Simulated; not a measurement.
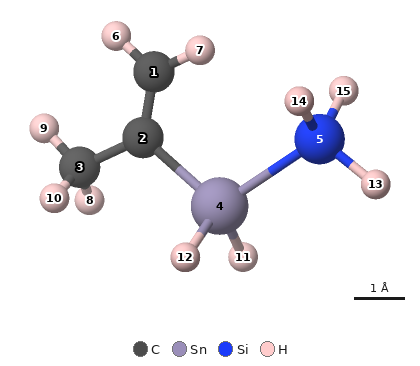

Figure 1. The input geometry (ball-and-stick view, seen at a tilt; atoms are numbered from 1 in the order of the input). Sticks mark near contacts. Bond lengths as drawn: C–C 1.35 to 1.51 Å, C–H 1.10 to 1.11 Å, C–Sn 2.19 Å, H–Si 1.50 Å, H–Sn 1.74 Å and Si–Sn 2.61 Å.

# Nudged elastic band of C₃H₁₀SiSn

- system: C₃H₁₀SiSn
- method: RKS BLYP-D4/def2-SVP

It belongs to a series of runs on one base structure; here: band between the two ends. Figures and captions count atoms from 1; the log counts them from 0 in places.

**The input**
```yaml
crystal:
  periodic: [false, false, false]
  atoms:
    - { symbol: C, position_ang: [-0.05198, -0.600211, 1.66012] }
    - { symbol: C, position_ang: [0.546796, -0.82671, 0.472468] }
    - { symbol: C, position_ang: [1.582941, -1.910384, 0.262981] }
    - { symbol: Sn, position_ang: [0.01453, 0.416919, -1.252078] }
    - { symbol: Si, position_ang: [-1.72312, 2.218695, -0.530609] }
    - { symbol: H, position_ang: [0.19315, -1.211258, 2.549285] }
    - { symbol: H, position_ang: [-0.807081, 0.187727, 1.811876] }
    - { symbol: H, position_ang: [1.261495, -2.63225, -0.518927] }
    - { symbol: H, position_ang: [1.778049, -2.4807, 1.1962] }
    - { symbol: H, position_ang: [2.54846, -1.484677, -0.086567] }
    - { symbol: H, position_ang: [-0.613277, -0.608547, -2.51309] }
    - { symbol: H, position_ang: [1.466207, 1.145902, -1.882079] }
    - { symbol: H, position_ang: [-2.210625, 2.998904, -1.717882] }
    - { symbol: H, position_ang: [-1.104146, 3.17362, 0.450293] }
    - { symbol: H, position_ang: [-2.9034, 1.562271, 0.127509] }
basis:
  gaussian: { orbitals: def2-SVP }
hamiltonian:
  xc: blyp
  dispersion: d4
neb:
  order_check: false
  images: 5
  f_tol: 0.05
  max_iterations: 60
  initial_path: idpp
  optimiser: fire
  climbing: true
  final_atoms:
    - { symbol: C, position_ang: [0.08248332, -0.48277397, 1.69373624] }
    - { symbol: C, position_ang: [0.58118743, -0.79829505, 0.48082002] }
    - { symbol: C, position_ang: [1.5707843, -1.92024784, 0.26053845] }
    - { symbol: Sn, position_ang: [-0.05600869, 0.35520485, -1.27122765] }
    - { symbol: Si, position_ang: [-1.75662589, 2.18714291, -0.53864015] }
    - { symbol: H, position_ang: [0.38129778, -1.04343173, 2.5997615] }
    - { symbol: H, position_ang: [-0.63804057, 0.33416478, 1.85219474] }
    - { symbol: H, position_ang: [2.51803102, -1.54436356, -0.18364654] }
    - { symbol: H, position_ang: [1.1758413, -2.67700601, -0.4520086] }
    - { symbol: H, position_ang: [1.82050211, -2.44078489, 1.20986687] }
    - { symbol: H, position_ang: [-0.75725823, -0.7355077, -2.43564768] }
    - { symbol: H, position_ang: [1.35010615, 1.05451189, -2.02650595] }
    - { symbol: H, position_ang: [-2.26687749, 2.94767916, -1.72902183] }
    - { symbol: H, position_ang: [-1.10200968, 3.15574, 0.40468407] }
    - { symbol: H, position_ang: [-2.92541385, 1.55726817, 0.16459652] }
```

Hardware: 2 threads of AMD EPYC (Zen 5), 16 GiB of memory available, shared host.

Command:
```bash
dft run input.yaml --threads 2 --pin off --max-ram 3072MiB --backend cpu --events-out ev --progress --plain --runs-dir out
```

**Log**
```
Engine: dft, x86_64-unknown-linux-gnu
Functional definition: BLYP
  parameter beta = 0.0042
  parameter a = 0.04918
  parameter b = 0.132
  parameter c = 0.2533
  parameter d = 0.349
  exchange = b88_x(beta = beta)
  correlation = lyp_c(a = a, b = b, c = c, d = d)
1541 factors; their error is unknown
mean field evaluation 1: about -16961.2550 eV, gradient 6.4e1 eV
mean field evaluation 2: about -16920.8324 eV, gradient 1.3e2 eV
mean field evaluation 4: about -16972.3948 eV, gradient 1.6e1 eV
mean field evaluation 8: about -16973.0355 eV, gradient 2.9e-1 eV
mean field evaluation 16: about -16972.9612 eV, gradient 2.1e-3 eV
mean field -16972.96122066 eV, -623.7448201731 hartree, gradient 4.2e-5 eV, S^2 0.000000; 0 other end points of the search recorded, 0 dependent functions left out
the calculation of the forces begins
reference -16972.96164455 eV, -623.7448357505 hartree; 32, 32 occupied and 104, 104 virtual orbitals, 1541 factors
1541 factors; their error is unknown
mean field evaluation 32: about -16972.9612 eV, gradient 4.0e-2 eV
mean field -16972.96119092 eV, -623.7448190800 hartree, gradient 4.1e-5 eV, S^2 0.000000; 0 other end points of the search recorded, 0 dependent functions left out
[... from here on the field's lines of each further geometry are left out, up to the last ...]
NEB iter   1: max|band force component| = 4.552e-1 eV/Å  barrier→ = 0.1079 eV  barrier← = 0.1081 eV  CI = image 3  Δτ_max = 0.0084 Å  (210 SCF iters)
NEB iter   2: max|band force component| = 2.068e-1 eV/Å  barrier→ = 0.0998 eV  barrier← = 0.1001 eV  CI = image 3  Δτ_max = 0.0085 Å  (162 SCF iters)
NEB iter   3: max|band force component| = 3.006e-1 eV/Å  barrier→ = 0.0978 eV  barrier← = 0.0981 eV  CI = image 3  Δτ_max = 0.0014 Å  (162 SCF iters)
NEB iter   4: max|band force component| = 2.250e-1 eV/Å  barrier→ = 0.0963 eV  barrier← = 0.0966 eV  CI = image 3  Δτ_max = 0.0025 Å  (115 SCF iters)
NEB iter   5: max|band force component| = 1.367e-1 eV/Å  barrier→ = 0.0945 eV  barrier← = 0.0947 eV  CI = image 3  Δτ_max = 0.0030 Å  (117 SCF iters)
NEB iter   6: max|band force component| = 1.036e-1 eV/Å  barrier→ = 0.0934 eV  barrier← = 0.0936 eV  CI = image 3  Δτ_max = 0.0026 Å  (127 SCF iters)
NEB iter   7: max|band force component| = 1.883e-1 eV/Å  barrier→ = 0.0931 eV  barrier← = 0.0933 eV  CI = image 3  Δτ_max = 0.0002 Å  (117 SCF iters)
NEB iter   8: max|band force component| = 1.774e-1 eV/Å  barrier→ = 0.0929 eV  barrier← = 0.0932 eV  CI = image 3  Δτ_max = 0.0004 Å  (98 SCF iters)
NEB iter   9: max|band force component| = 1.562e-1 eV/Å  barrier→ = 0.0927 eV  barrier← = 0.0930 eV  CI = image 3  Δτ_max = 0.0006 Å  (100 SCF iters)
NEB iter  10: max|band force component| = 1.263e-1 eV/Å  barrier→ = 0.0924 eV  barrier← = 0.0927 eV  CI = image 3  Δτ_max = 0.0007 Å  (106 SCF iters)
NEB iter  11: max|band force component| = 9.144e-2 eV/Å  barrier→ = 0.0921 eV  barrier← = 0.0923 eV  CI = image 3  Δτ_max = 0.0008 Å  (106 SCF iters)
NEB iter  12: max|band force component| = 7.922e-2 eV/Å  barrier→ = 0.0918 eV  barrier← = 0.0921 eV  CI = image 3  Δτ_max = 0.0008 Å  (111 SCF iters)
NEB iter  13: max|band force component| = 8.082e-2 eV/Å  barrier→ = 0.0915 eV  barrier← = 0.0918 eV  CI = image 3  Δτ_max = 0.0009 Å  (113 SCF iters)
NEB iter  14: max|band force component| = 8.126e-2 eV/Å  barrier→ = 0.0913 eV  barrier← = 0.0916 eV  CI = image 3  Δτ_max = 0.0011 Å  (111 SCF iters)
NEB iter  15: max|band force component| = 7.958e-2 eV/Å  barrier→ = 0.0911 eV  barrier← = 0.0913 eV  CI = image 3  Δτ_max = 0.0013 Å  (110 SCF iters)
NEB iter  16: max|band force component| = 8.539e-2 eV/Å  barrier→ = 0.0908 eV  barrier← = 0.0911 eV  CI = image 3  Δτ_max = 0.0015 Å  (110 SCF iters)
NEB iter  17: max|band force component| = 8.685e-2 eV/Å  barrier→ = 0.0904 eV  barrier← = 0.0907 eV  CI = image 3  Δτ_max = 0.0017 Å  (110 SCF iters)
NEB iter  18: max|band force component| = 6.674e-2 eV/Å  barrier→ = 0.0900 eV  barrier← = 0.0903 eV  CI = image 3  Δτ_max = 0.0020 Å  (112 SCF iters)
NEB iter  19: max|band force component| = 4.111e-2 eV/Å  barrier→ = 0.0896 eV  barrier← = 0.0898 eV  CI = image 3  Δτ_max = 0.0151 Å  (113 SCF iters)
the calculation of the forces begins
reference -16972.94037653 eV, -623.7440541653 hartree; 32, 32 occupied and 104, 104 virtual orbitals, 1541 factors
1541 factors; their error is unknown
mean field evaluation 768: about -16972.9472 eV, gradient 7.3e-2 eV
mean field -16972.87440963 eV, -623.7416299265 hartree, gradient 1.4e-5 eV, S^2 0.000000; 1 other end points of the search recorded, 0 dependent functions left out
the calculation of the forces begins
reference -16972.87483830 eV, -623.7416456797 hartree; 32, 32 occupied and 104, 104 virtual orbitals, 1541 factors
NEB iter  20: max|band force component| = 4.655e-2 eV/Å  barrier→ = 0.0888 eV  barrier← = 0.0891 eV  CI = image 3  Δτ_max = 0.0000 Å  (188 SCF iters)
```

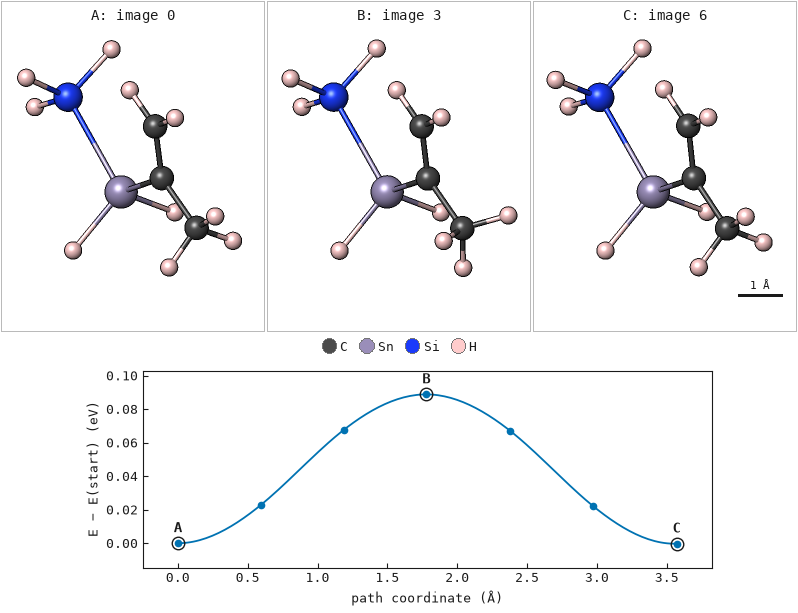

Figure 2. Images of the last band (counted from 0; ball-and-stick, seen at an oblique angle) above the energy along the path; the line is a cubic interpolation that uses the forces. The highest image is number 3, 0.089 eV above the start and 0.089 eV above the end (the climbing image); start and end have the same energy. The path is 3.57 Å long. The band converged in 20 iterations.

```
Total energy: -16973.62883540 eV, -623.7693545621 hartree
Atom 0 at     0.218035    -0.361687     1.696691 Å, force    -0.021806     0.015604     0.037872 eV/Å
Atom 1 at     0.644332    -0.742208     0.475239 Å, force     0.001449    -0.003301    -0.024522 eV/Å
Atom 2 at     1.678371    -1.843806     0.278296 Å, force     0.000237     0.003801    -0.001043 eV/Å
Atom 3 at    -0.179310     0.257327    -1.290526 Å, force     0.010761    -0.012275     0.005046 eV/Å
Atom 4 at    -1.879495     2.094795    -0.558234 Å, force     0.003713    -0.003657    -0.010619 eV/Å
Atom 5 at     0.603330    -0.835927     2.619407 Å, force     0.006109    -0.005710    -0.002967 eV/Å
Atom 6 at    -0.531296     0.431753     1.848035 Å, force     0.006233    -0.001566    -0.000548 eV/Å
Atom 7 at     1.916644    -2.032643    -0.786401 Å, force     0.001141    -0.000262    -0.009204 eV/Å
Atom 8 at     1.323862    -2.804834     0.708623 Å, force    -0.001341     0.002751     0.002935 eV/Å
Atom 9 at     2.633361    -1.589368     0.785929 Å, force    -0.001690     0.000561     0.002723 eV/Å
Atom 10 at    -0.924041    -0.942838    -2.311707 Å, force    -0.011568     0.003803     0.001687 eV/Å
Atom 11 at     1.139228     0.927602    -2.212363 Å, force    -0.003296     0.011390     0.000903 eV/Å
Atom 12 at    -2.530985     2.721680    -1.757187 Å, force     0.000443     0.001147    -0.000636 eV/Å
Atom 13 at    -1.183217     3.170780     0.224502 Å, force     0.006595    -0.004762     0.000144 eV/Å
Atom 14 at    -2.950819     1.498677     0.309195 Å, force     0.003020    -0.007523    -0.001770 eV/Å
Dipole moment:     0.081573    -0.093971     0.099518 e Å
this run last wrote the band of iteration 20 to [file]; this run last wrote the band within `neb.f_tol` of iteration 19 to [file]
```

**The last band as extended XYZ (Å, eV, eV/Å)**
```
15
Properties=species:S:1:pos:R:3:forces:R:3 image=0 energy=-16973.71720
C    -0.0520   -0.6002    1.6601    0.0042  -0.0070  -0.0165
C     0.5468   -0.8267    0.4725    0.0055  -0.0141   0.0224
C     1.5829   -1.9104    0.2630   -0.0176   0.0205  -0.0006
Sn    0.0145    0.4169   -1.2521    0.0038   0.0000  -0.0022
Si   -1.7231    2.2187   -0.5306   -0.0046   0.0055   0.0077
H     0.1931   -1.2113    2.5493   -0.0008   0.0053   0.0018
H    -0.8071    0.1877    1.8119    0.0070  -0.0049  -0.0022
H     1.2615   -2.6322   -0.5189    0.0039   0.0013  -0.0004
H     1.7780   -2.4807    1.1962   -0.0038   0.0025   0.0021
H     2.5485   -1.4847   -0.0866   -0.0004  -0.0034  -0.0035
H    -0.6133   -0.6085   -2.5131   -0.0023  -0.0008   0.0000
H     1.4662    1.1459   -1.8821   -0.0002   0.0031  -0.0022
H    -2.2106    2.9989   -1.7179    0.0050  -0.0038   0.0055
H    -1.1041    3.1736    0.4503   -0.0055  -0.0086  -0.0070
H    -2.9034    1.5623    0.1275    0.0057   0.0045  -0.0052
15
Properties=species:S:1:pos:R:3:forces:R:3 image=1 energy=-16973.69431
C     0.0359   -0.5187    1.6840    0.0045  -0.0282   0.0051
C     0.5754   -0.8054    0.4809    0.0102  -0.0111  -0.0134
C     1.6108   -1.8945    0.2702   -0.0217   0.0171   0.0070
Sn   -0.0470    0.3634   -1.2677    0.0060   0.0032   0.0030
Si   -1.7751    2.1756   -0.5468    0.0048  -0.0020   0.0017
H     0.3231   -1.0791    2.5939   -0.0139  -0.0367  -0.0188
H    -0.7079    0.2802    1.8346    0.0193   0.0073  -0.0171
H     1.4535   -2.4464   -0.6795   -0.0312  -0.0132   0.0016
H     1.6083   -2.6380    1.0954    0.0108   0.0422   0.0469
H     2.6338   -1.4622    0.2105   -0.0029   0.0205  -0.0290
H    -0.7270   -0.7187   -2.4534    0.0117  -0.0039   0.0106
H     1.3612    1.0815   -2.0011    0.0000   0.0023  -0.0022
H    -2.3156    2.9050   -1.7433    0.0046  -0.0021   0.0033
H    -1.1290    3.1725    0.3717   -0.0040   0.0023   0.0029
H    -2.9223    1.5342    0.1802    0.0019   0.0023  -0.0015
15
Properties=species:S:1:pos:R:3:forces:R:3 image=2 energy=-16973.64946
C     0.1257   -0.4390    1.6977    0.0171  -0.0384  -0.0225
C     0.6056   -0.7763    0.4817    0.0086  -0.0105   0.0059
C     1.6428   -1.8721    0.2728   -0.0306   0.0255   0.0041
Sn   -0.1127    0.3107   -1.2799    0.0021   0.0063  -0.0003
Si   -1.8260    2.1334   -0.5570    0.0014   0.0020   0.0025
H     0.4608   -0.9531    2.6188   -0.0081  -0.0443  -0.0225
H    -0.6161    0.3614    1.8492    0.0158   0.0100  -0.0239
H     1.6777   -2.2412   -0.7714   -0.0374  -0.0062  -0.0088
H     1.4512   -2.7501    0.9249    0.0122   0.0285   0.0648
H     2.6631   -1.4991    0.5079    0.0096   0.0220  -0.0112
H    -0.8361   -0.8278   -2.3846    0.0167  -0.0046   0.0074
H     1.2508    1.0118   -2.1085   -0.0007  -0.0035  -0.0032
H    -2.4219    2.8102   -1.7579    0.0005   0.0026   0.0045
H    -1.1516    3.1702    0.2945   -0.0068   0.0054   0.0039
H    -2.9353    1.5103    0.2413   -0.0005   0.0053  -0.0007
15
Properties=species:S:1:pos:R:3:forces:R:3 image=3 energy=-16973.62841
C     0.2180   -0.3617    1.6967   -0.0218   0.0156   0.0379
C     0.6443   -0.7422    0.4752    0.0014  -0.0033  -0.0245
C     1.6784   -1.8438    0.2783    0.0002   0.0038  -0.0010
Sn   -0.1793    0.2573   -1.2905    0.0108  -0.0123   0.0050
Si   -1.8795    2.0948   -0.5582    0.0037  -0.0037  -0.0106
H     0.6033   -0.8359    2.6194    0.0061  -0.0057  -0.0030
H    -0.5313    0.4318    1.8480    0.0062  -0.0016  -0.0005
H     1.9166   -2.0326   -0.7864    0.0011  -0.0003  -0.0092
H     1.3239   -2.8048    0.7086   -0.0013   0.0028   0.0029
H     2.6334   -1.5894    0.7859   -0.0017   0.0006   0.0027
H    -0.9240   -0.9428   -2.3117   -0.0116   0.0038   0.0017
H     1.1392    0.9276   -2.2124   -0.0033   0.0114   0.0009
H    -2.5310    2.7217   -1.7572    0.0004   0.0011  -0.0006
H    -1.1832    3.1708    0.2245    0.0066  -0.0048   0.0001
H    -2.9508    1.4987    0.3092    0.0030  -0.0075  -0.0018
15
Properties=species:S:1:pos:R:3:forces:R:3 image=4 energy=-16973.65027
C     0.3015   -0.2753    1.7088    0.0391  -0.0191  -0.0203
C     0.6802   -0.7076    0.4871    0.0109  -0.0091   0.0054
C     1.7094   -1.8109    0.2786   -0.0233   0.0339   0.0054
Sn   -0.2375    0.1941   -1.2865   -0.0071  -0.0022  -0.0009
Si   -1.9224    2.0440   -0.5659   -0.0024  -0.0014   0.0022
H     0.7291   -0.7023    2.6360    0.0477   0.0072  -0.0208
H    -0.4519    0.5147    1.8589   -0.0115  -0.0144  -0.0252
H     2.1459   -1.8079   -0.7399    0.0103   0.0380  -0.0061
H     1.2485   -2.8126    0.4193   -0.0240  -0.0052  -0.0126
H     2.5517   -1.7284    0.9971   -0.0316  -0.0164   0.0617
H    -1.0213   -1.0532   -2.2178    0.0028  -0.0005  -0.0025
H     1.0225    0.8528   -2.2956    0.0020  -0.0188   0.0066
H    -2.6286    2.6153   -1.7618   -0.0010   0.0027   0.0043
H    -1.2006    3.1547    0.1419   -0.0055  -0.0010   0.0011
H    -2.9485    1.4718    0.3693   -0.0064   0.0064   0.0018
15
Properties=species:S:1:pos:R:3:forces:R:3 image=5 energy=-16973.69521
C     0.3879   -0.1907    1.7061    0.0287  -0.0084   0.0078
C     0.7116   -0.6797    0.4908    0.0125  -0.0101  -0.0138
C     1.7345   -1.7807    0.2810   -0.0166   0.0250   0.0089
Sn   -0.2952    0.1316   -1.2809   -0.0044  -0.0062   0.0024
Si   -1.9689    1.9957   -0.5645    0.0012  -0.0047   0.0011
H     0.8655   -0.5725    2.6285    0.0395   0.0127  -0.0184
H    -0.3638    0.6011    1.8547   -0.0096  -0.0173  -0.0178
H     2.3606   -1.6067   -0.6185    0.0160   0.0302   0.0042
H     1.2348   -2.7619    0.1243   -0.0198   0.0072  -0.0287
H     2.4170   -1.8866    1.1508   -0.0437  -0.0123   0.0425
H    -1.1051   -1.1633   -2.1198   -0.0017  -0.0009  -0.0015
H     0.9101    0.7556   -2.3752    0.0012  -0.0137   0.0095
H    -2.7297    2.5143   -1.7510    0.0027  -0.0010   0.0030
H    -1.2309    3.1401    0.0693   -0.0025  -0.0035   0.0003
H    -2.9505    1.4530    0.4340   -0.0034   0.0033   0.0007
15
Properties=species:S:1:pos:R:3:forces:R:3 image=6 energy=-16973.71746
C     0.2596   -0.3173    1.7143    0.0182  -0.0243   0.0042
C     0.6569   -0.7288    0.4928   -0.0104   0.0144  -0.0001
C     1.6695   -1.8318    0.2812    0.0111  -0.0189  -0.0029
Sn   -0.1893    0.2310   -1.2874   -0.0011  -0.0056   0.0004
Si   -1.8924    2.0643   -0.5641   -0.0057   0.0057   0.0047
H     0.6651   -0.7790    2.6346    0.0000   0.0007  -0.0079
H    -0.4778    0.4856    1.8665   -0.0191   0.0214   0.0021
H     2.5544   -1.4672   -0.2845   -0.0006   0.0017   0.0012
H     1.2434   -2.6658   -0.3182   -0.0002   0.0076   0.0073
H     2.0285   -2.2512    1.2455    0.0013  -0.0006  -0.0042
H    -0.9475   -0.9886   -2.2748    0.0025   0.0026   0.0007
H     1.1092    0.9037   -2.2350   -0.0024  -0.0014  -0.0001
H    -2.5432    2.6906   -1.7640    0.0026  -0.0014   0.0056
H    -1.1957    3.1398    0.2197   -0.0042  -0.0057  -0.0032
H    -2.9626    1.4638    0.3028    0.0079   0.0038  -0.0078
```

**Summary**

```csv
quantity,value
outcome,converged
"barrier, forward",0.089 eV
"barrier, backward",0.089 eV
wall time,2.3 min (CPU time 4.4 min)
peak memory,0.2 GiB
```

The order of the saddle point was not checked.
